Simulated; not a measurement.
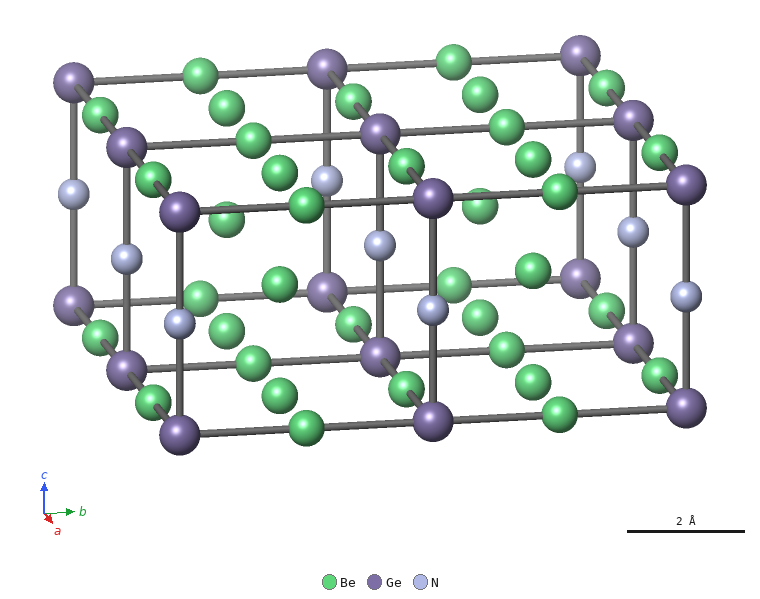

**Figure 1.** The structure (ball-and-stick view of the cell of the calculation, repeated 2 × 2 × 1, seen slightly off an axis).

Run report: Be4GeN, band-structure calculation

System: Be4GeN (6 atoms in the cell).
Method: DFT PBE, scalar-relativistic, plane waves, PAW, no spin polarisation.

The structure was made by a generator, so it may or may not be a known phase.

## The program's output
```
scf.n_extra_bands = 15 over 14 filled bands (N_el = 27.0): the run solves 29 bands
Engine: dft, aarch64-unknown-linux-gnu
Pseudopotentials: kind: paw
Pseudopotential: Be, paw, valence charge 2, recommended cutoff 420 eV (normal), Be.paw
Pseudopotential: Ge, paw, valence charge 14, recommended cutoff 420 eV (normal), Ge.paw
Pseudopotential: N, paw, valence charge 5, recommended cutoff 420 eV (normal), N.paw
Functional definition: PBE
  parameter kappa = 0.804
  parameter beta = 0.06672455060314922
  exchange = pbe_x(kappa = kappa, mu = beta*pi^2/3)
  correlation = pbe_c(beta = beta)
Crystal: 6 atoms, lattice volume = 77.510 Å³
Basis set: ecut = 420 eV, 1517 PW (Γ), exchange–correlation on 60×60×54 points (8 copies of the dense FFT grid, shifted against one another)
Bands: 29, of which v1, the nominal top of the filled ones, is band 14 counted from 1 (13 counted from 0)
Symmetry: 16 space group operations
Space group: P4/mmm (ITA 123), of the structure as read, at distance tolerance 4.3e-5 Å
k-points: 90 of 640
Non-local potential: Be, projectors of the file, l = 0: 2, l = 1: 2, l = 2: 1
Non-local potential: Ge, projectors of the file, l = 0: 2, l = 1: 2, l = 2: 3, l = 3: 1
Non-local potential: N, projectors of the file, l = 0: 2, l = 1: 2, l = 2: 1
PAW form: soft (Blöchl's): semilocal exchange-correlation on the pseudo side does not see the compensation charge
PAW one-centre angular grid: Be, 110 points (default); XC on 64 Gauss nodes
PAW one-centre angular grid: Ge, 590 points (default); XC on 64 Gauss nodes
PAW one-centre angular grid: N, 110 points (default); XC on 64 Gauss nodes
Initial density: superposition of atomic densities (neutral atoms: chi_scale 0, normalization atom), corrected by the library's trained network
Initial wavefunctions: pseudopotential atomic-orbital guess
Functional: x = pbe(κ = 0.804, μ = 0.2195149727645171), c = pbe(β = 0.06672455060314922)
SCF iter   1: F=—  HF=-5042.228001 eV  |F-HF|=—  |Δ(HF+E_count)|=         —  Δρ=4.84e-3  dr2=4.48e-2  ethr=1.77e-3  ⟨swp⟩=5.8  Hψ=12777  notcnv=0  defer=196
preconditioner: auto → Kerker (q_TF=auto, 2.289 Å⁻¹)  [metal: Δε(μ)=0.012 eV  Ē_g=12.166 eV  σ=0.100 eV  W_gap=0.07  n_scr=18 (ndim 8)  ℏωp=17.4 eV  f_vac=0.000  D(μ)=4.47/eV (n_scr^D=40)]
SCF iter   2: F=—  HF=-5042.221566 eV  |F-HF|=—  |Δ(HF+E_count)|=   6.44e-3  Δρ=2.83e-3  dr2=1.61e-2  ethr=1.66e-4  ⟨swp⟩=1.0  Hψ=3330  notcnv=0  defer=328
SCF iter   3: F=—  HF=-5042.219578 eV  |F-HF|=—  |Δ(HF+E_count)|=   1.99e-3  Δρ=1.20e-3  dr2=1.13e-3  ethr=5.96e-5  ⟨swp⟩=2.9  Hψ=3104  notcnv=0  defer=328
SCF iter   4: F=—  HF=-5042.218941 eV  |F-HF|=—  |Δ(HF+E_count)|=   6.37e-4  Δρ=6.31e-4  dr2=3.91e-4  ethr=4.20e-6  ⟨swp⟩=2.0  Hψ=2370  notcnv=0  defer=328
SCF iter   5: F=—  HF=-5042.218955 eV  |F-HF|=—  |Δ(HF+E_count)|=   1.39e-5  Δρ=3.34e-4  dr2=1.45e-4  ethr=1.45e-6  ⟨swp⟩=2.1  Hψ=3012  notcnv=0  defer=328
SCF iter   6: F=—  HF=-5042.218931 eV  |F-HF|=—  |Δ(HF+E_count)|=   2.35e-5  Δρ=9.04e-5  dr2=1.10e-5  ethr=5.37e-7  ⟨swp⟩=1.4  Hψ=2278  notcnv=0  defer=328
SCF iter   7: F=—  HF=-5042.219269 eV  |F-HF|=—  |Δ(HF+E_count)|=   3.38e-4  Δρ=2.42e-5  dr2=7.76e-7  ethr=4.06e-8  ⟨swp⟩=2.1  Hψ=3051  notcnv=0  defer=328
SCF iter   8: F=-5042.219269 eV  HF=-5042.219269 eV  |F-HF|=5.28e-8  |Δ(HF+E_count)|=   8.58e-8  Δρ=6.41e-6  dr2=5.45e-8  ethr=3.70e-10  ⟨swp⟩=10.7  Hψ=16715  notcnv=0
SCF 1 converged in 8 iterations: F = -5042.219269 eV  dr2 = 5.45e-8
  greatest PAW one-centre occupation: 0.998 electrons in one spin orbital (limit 2), on the Ge atom at site 4 (counted from 0), in its partial waves of l = 2
NSCF: frozen V_eff on 129 k-points
NSCF: frozen V_eff on 147 k-points
SCF converged after 8 iterations
Free energy (F): -5042.219269 eV
Harris-Foulkes:  -5042.219269 eV  (|F-HF|=5.28e-8)
Internal energy: -5042.196722 eV  (E = F + TS)
E sigma→0 (E₀):  -5042.207995 eV
Entropy (-TS):   -0.022547 eV (-3.758 meV/atom)
Fermi energy:    5.422845 eV
--- Per-component energies (eV) ---
  E_band       = -179.286404
  E_kinetic    = 307.004473
  E_local      = -3290.602182  (includes V_loc(G=0)·N_el)
  E_nonlocal   = 486.503930
  E_hartree    = 1434.608729
  E_xc         = -207.093025
  E_vxc        = -214.184976  (∫ρ·V_xc dr)
  E_paw        = -2384.882288  (= ΣΔE_a)
  E_vpaw       = -337.235342  (= ΣTr[D̂ρ^β])
  E_aug_tail   = 0.000428  (compensation charges beyond the density's cutoff)
  E_ewald      = -1387.736788
  E_smearing   = -0.022547  (= −TS)
  E_closure    = 0.000000  (closes the sum)
  Σ components = -5042.219269   (vs F -5042.219269, Δ=0.00e0)
--- Forces (eV/Å), atoms counted from 1 ---
  atom   1  Be     0.00000000    -0.00000000    -0.00000000
  atom   2  Be     0.00000000     0.00000000     0.00000000
  atom   3  Be    -0.00000000    -0.00000000     0.00000000
  atom   4  Be     0.00000000    -0.00000000    -0.00000000
  atom   5  Ge     0.00000000     0.00000000     0.00000000
  atom   6  N     -0.00000000     0.00000000     0.00000000
  max |Σ_I F_I| component: 1.39e-29 eV/Å
--- Stress (GPa, compression-positive) ---
        0.016231      -0.000000      -0.000000
       -0.000000       0.016231       0.000000
       -0.000000       0.000000       0.031160
  P = ⅓ Tr σ = 0.0212 GPa (0.212 kbar)
--- Band table (eV; the first three rows and the last of 90) ---
  k-point 0: bands = ["-19.0756", "-19.0390", "-19.0055", "-18.9347", "-18.9347", "-8.9845", "-1.8782", "0.1062", "0.8297", "0.8297", "2.5267", "4.9851", "5.4512", "5.4512", "5.6160", "7.3582", "7.3582", "10.8564", "10.9498", "11.7995", "12.4155", "12.6557", "12.8617", "12.8617", "14.5107", "14.5107", "16.8696", "20.3599", "20.3723"]
  k-point 1: bands = ["-19.0756", "-19.0359", "-19.0055", "-18.9352", "-18.9352", "-8.9299", "-2.3652", "0.3091", "0.9064", "0.9064", "3.0055", "4.7475", "5.4056", "5.4056", "5.6798", "7.2435", "7.2435", "10.5731", "11.1044", "11.8885", "12.3005", "12.3005", "12.5173", "12.7255", "15.2278", "15.2278", "17.2907", "19.9687", "20.1325"]
  k-point 2: bands = ["-19.0755", "-19.0278", "-19.0055", "-18.9364", "-18.9364", "-8.7728", "-3.2914", "0.6401", "1.1307", "1.1307", "4.1308", "4.2048", "5.1801", "5.1801", "5.8679", "7.0836", "7.0836", "9.9070", "11.0953", "11.4009", "11.4009", "12.4607", "12.8420", "12.9253", "16.5316", "16.5316", "18.3575", "18.9718", "19.8359"]
  k-point 89: bands = ["-19.0790", "-19.0075", "-19.0074", "-18.9405", "-18.9405", "-8.0775", "-4.6133", "0.9513", "0.9513", "1.1471", "2.5364", "2.5364", "3.2258", "6.2881", "8.0009", "8.0009", "10.6749", "11.3302", "11.3302", "11.7568", "11.7780", "12.5147", "14.2459", "14.2459", "16.3511", "16.9766", "17.1410", "17.1410", "17.4670"]
--- Löwdin populations: 6 sites ---
  site symbol       q [e]
     0     Be      0.8451
     1     Be      0.8451
     2     Be      1.3543
     3     Be      1.3174
     4     Ge     14.6720
     5      N      5.8176
  spilling = 0.079572 (of n_electrons = 27.000000)
--- Bader charges: 6 sites ---
  site symbol  charge [e]  shift [e] shared [e]
     0     Be      0.9623     0.0002     0.9621
     1     Be      0.9623     0.0002     0.9621
     2     Be      1.2463     0.0009     0.1660
     3     Be      0.0116     0.0054    -0.2812
     4     Ge     -0.6167     0.0054    -0.6167
     5      N     -1.1084     0.0053    -1.1922
  maxima off the nuclei: 2, with 1.4575 electrons
  on the straight line to a nucleus their density falls by 3.6e-3 of itself; PAW files or a low cutoff
  can make one that falls by little (a run on other files and one at a higher cutoff tell): if they did, read the shared
  charge, to which what the maxima have on the atom's side is counted
  estimated error of the sums over rays = 1.4e-3 e
```

## File bader_charges.tsv
```
# site	symbol	x_ang	y_ang	z_ang	partial_charge_e	electrons	volume_ang3	relative_density_drop	shared_charge_e	partial_wave_shift_e
# quadrature_error_electrons = 1.4e-3
0	Be	2.2155	0.0000	0.0000	0.96232	3.03768	7.07	-	0.96205	0.00020
1	Be	0.0000	2.2155	0.0000	0.96232	3.03768	7.07	-	0.96205	0.00020
2	Be	2.2155	2.2155	1.9739	1.24633	2.75367	6.30	-	0.16604	0.00091
3	Be	2.2155	2.2155	0.0000	0.01164	3.98836	10.35	-	-0.28123	0.00540
4	Ge	0.0000	0.0000	0.0000	-0.61671	32.61671	20.77	-	-0.61671	0.00536
5	N	0.0000	0.0000	1.9739	-1.10836	8.10836	16.01	-	-1.19221	0.00530
-	-	2.2155	2.2155	0.9599	-0.72877	0.72877	4.97	3.55e-3	-	-
-	-	2.2155	2.2155	2.9880	-0.72877	0.72877	4.97	3.55e-3	-	-
```

## File populations.tsv
```
# site	symbol	l	j	q
# orbitals = lowdin
# n_electrons = 27.000000
# spilling = 0.079572
0	Be	0_2S	-	0.845110
1	Be	0_2S	-	0.845110
2	Be	0_2S	-	1.354266
3	Be	0_2S	-	1.317427
4	Ge	0_4S	-	1.488713
4	Ge	1_4P	-	3.187918
4	Ge	2_3D	-	9.995375
5	N	0_2S	-	1.719457
5	N	1_2P	-	4.098176
```

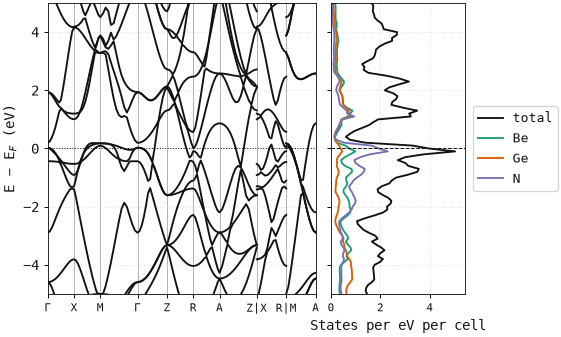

**Figure 2.** Band structure along Γ–X–M–Γ–Z–R–A–Z|X–R|M–A and density of states (projected on Löwdin-orthogonalised atomic shells), with energies from the Fermi level. Bands cross the Fermi level: a metal at this level of theory.

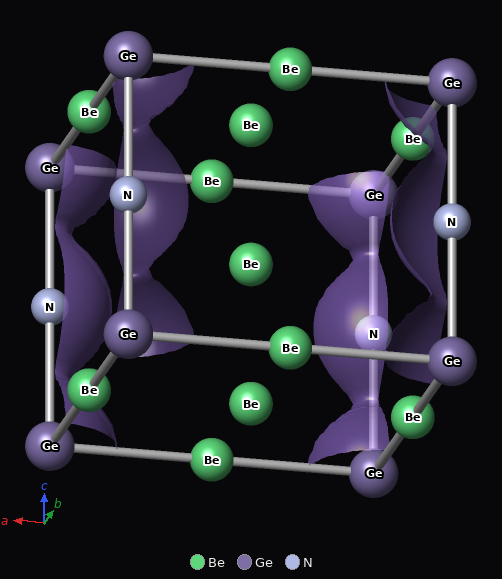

**Figure 3.** Isosurface of the valence charge density (pseudo) at 0.6 e/Å³ (purple), seen at an oblique angle. Sticks mark near contacts. The outline is the cell set on symmetry axes. At this value the density is joined into chains; it holds about 55 % of the electrons treated as valence (semicore included). It is pinched off along the Be–Ge (2.22 Å) contacts. On the grid the lowest density along these lines, outside the cores, is 0.7 e/Å³ (Ge–N, 1.97 Å) and 0.34 e/Å³ (Be–Ge, 2.22 Å). Core electrons are frozen (PAW), so the fields are smoothed inside the atomic spheres.

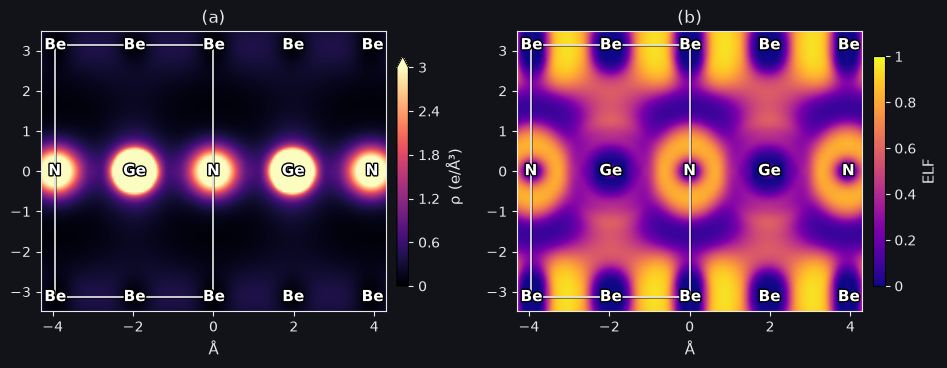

**Figure 4.** (a) valence electron density; (b) electron localisation function on the (110) plane of the conventional cell. The section cuts through Be, Ge and N sites. Ge–N (1.97 Å): ρ is about 0.74 e/Å³ halfway; the ELF is about 0.45 at the midpoint. Away from the nuclei the density in this plane falls to 0.06 e/Å³ at its lowest.

The run was set up as follows.

## The input
```yaml
crystal:
  lattice:
    - [4.430952716, 0.0, 0.0]
    - [0.0, 4.430952716, 0.0]
    - [0.0, 0.0, 3.9478701291]
  atoms:
    - { symbol: Be, position: [0.5, 0.0, 0.0] }
    - { symbol: Be, position: [0.0, 0.5, 0.0] }
    - { symbol: Be, position: [0.5, 0.5, 0.5] }
    - { symbol: Be, position: [0.5, 0.5, 0.0] }
    - { symbol: Ge, position: [0.0, 0.0, 0.0] }
    - { symbol: "N", position: [0.0, 0.0, 0.5] }
basis:
  ecutwfc: 420
kpoints:
  mp_grid: { grid: [8, 8, 10] }
  band_path:
    path:
      - [[0.0, 0.0, 0.0], [0.0, 0.5, 0.0], [0.5, 0.5, 0.0], [0.0, 0.0, 0.0], [0.0, 0.0, 0.5], [0.0, 0.5, 0.5], [0.5, 0.5, 0.5], [0.0, 0.0, 0.5]]
      - [[0.0, 0.5, 0.0], [0.0, 0.5, 0.5]]
      - [[0.5, 0.5, 0.0], [0.5, 0.5, 0.5]]
    npoints: 14
hamiltonian:
  xc: pbe
scf:
  occupations: { method: gaussian, width: 0.1 }
  n_extra_bands: 15
output:
  forces: true
  stress: true
  eigenvalues: true
  populations: true
  dos: { projected: true, de: 0.02, nscf_kmesh: { grid: [10, 10, 12] } }
  bader: true
  write_density: true
  write_potential: true
  elf: true
  volumetric_format: npy
```

Launched with:
```bash
dft run input.yaml --threads 1 --pin off --max-ram 2048MiB --backend cpu --events-out ev --progress --plain --runs-dir out
```

## Results in brief

| quantity | value |
| --- | --- |
| outcome | converged |
| space group (tolerance 0.01 Å) | P4/mmm (123) |
| electrons treated | 27 |
| free energy | −5042.2193 eV |
| Fermi energy | 5.423 eV |
| gap on the k-point mesh | none (metallic) |
| pressure | 0.02 GPa |
| largest force (length of the vector) | under 0.001 eV/Å |
| hardware | 1 thread of Arm Neoverse V1, 24 GiB of memory available, shared host |
| wall time | 3 min |
| peak memory | 0.46 GiB |

## Notes

The cell holds an odd number of electrons but the run has no spin polarisation, so it comes out as a metal.
